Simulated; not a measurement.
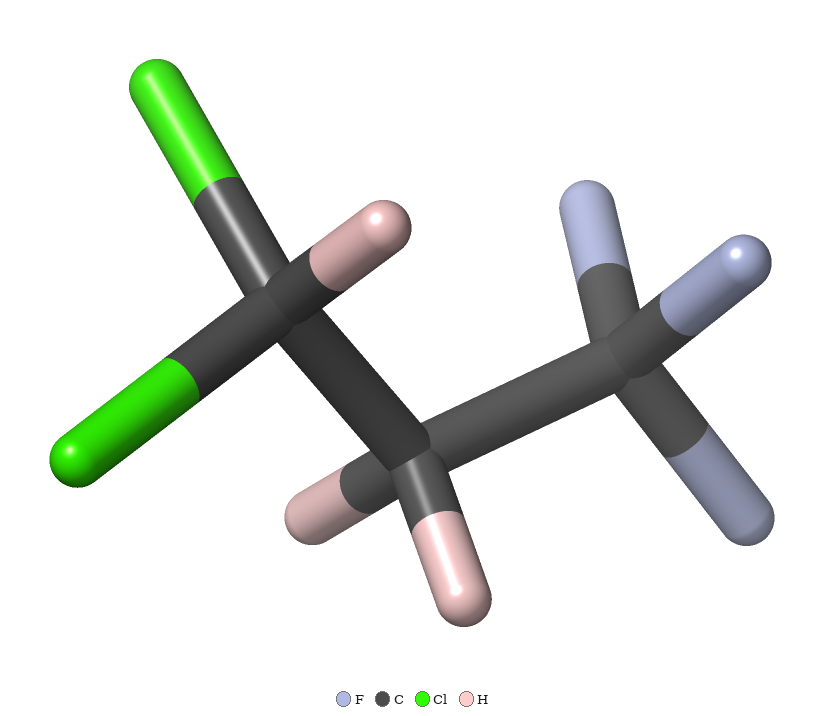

Starting geometry of the run.

The calculation was set up as follows.

```yaml
crystal:
  periodic: [false, false, false]
  atoms:
    - {symbol: F, position_ang: [-2.349840, 0.458364, -0.439344]}
    - {symbol: C, position_ang: [-1.186418, -0.194813, -0.551674]}
    - {symbol: F, position_ang: [-1.374926, -1.433624, -0.072096]}
    - {symbol: F, position_ang: [-0.918898, -0.306259, -1.851648]}
    - {symbol: C, position_ang: [-0.115519, 0.539229, 0.224970]}
    - {symbol: C, position_ang: [1.172264, -0.234171, 0.413652]}
    - {symbol: Cl, position_ang: [2.166923, 0.594312, 1.628231]}
    - {symbol: Cl, position_ang: [2.074577, -0.423471, -1.094544]}
    - {symbol: H, position_ang: [-0.536137, 0.741605, 1.211782]}
    - {symbol: H, position_ang: [0.080127, 1.493627, -0.265144]}
    - {symbol: H, position_ang: [0.987834, -1.234808, 0.795805]}
basis:
  gaussian: {orbitals: "6-31G*"}
hamiltonian: {xc: {name: revPBE}}
md: {timestep: 1 fs, n_steps: 30, ensemble: nve, temperature: 1000, initial_velocities: maxwell_boltzmann, seed: 227}
```

Command:

```sh
dft run in.yaml --threads 2 --pin off --events-out ev --progress --plain --max-ram 32768MiB --backend cpu
```

Output (its end):

```
mean field -36346.11048944 eV, -1335.6949242085 hartree, gradient 1.3e-5 eV, S^2 0.000000; 1 other end points of the search recorded, 0 dependent functions left out
the calculation of the forces begins
reference -36346.11051804 eV, -1335.6949252592 hartree; 41, 41 occupied and 93, 93 virtual orbitals, 1459 factors
md step    30: t =    30.00 fs  T =   594.8 K  F+E_penalty+E_count = -36346.11048944 eV  E_kin = 0.691970 eV  conserved = -36345.41851953 eV  (53 SCF iters)
Total energy: -36346.11051804 eV, -1335.6949252592 hartree
Atom 0 at    -2.519795     0.456428    -0.540441 Å, force     0.721417     0.101328     0.468653 eV/Å
Atom 1 at    -1.299491    -0.178337    -0.562483 Å, force    -0.052754    -0.077087     0.195199 eV/Å
Atom 2 at    -1.438795    -1.343313     0.143663 Å, force    -0.724777    -1.153839    -1.020628 eV/Å
Atom 3 at    -1.044984    -0.337702    -1.914608 Å, force     0.259194    -0.521776     1.216208 eV/Å
Atom 4 at    -0.177417     0.477368     0.233105 Å, force     1.162219     3.162510     0.324020 eV/Å
Atom 5 at     1.247929    -0.239471     0.353189 Å, force    -1.003066    -1.385481     0.133674 eV/Å
Atom 6 at     2.169558     0.545475     1.690932 Å, force     0.016570     0.103051    -0.115859 eV/Å
Atom 7 at     2.296785    -0.386728    -1.164697 Å, force    -0.739066     0.408919     0.429253 eV/Å
Atom 8 at    -0.516509     0.765717     1.304243 Å, force     0.201148    -1.062928    -1.389141 eV/Å
Atom 9 at    -0.011895     1.516129    -0.181516 Å, force     0.163420    -0.684086    -0.018197 eV/Å
Atom 10 at     1.119557    -1.325189     0.659657 Å, force    -0.004304     1.109389    -0.223183 eV/Å
Dipole moment:    -0.140982     0.058586     0.221197 e Å
```

Self-consistency was reached.

Time and hardware: the calculation behind this (11 atoms in its input) took 78 s (wall time) on 2 threads of AMD EPYC 7R13. The host was shared, and the program was a development build.
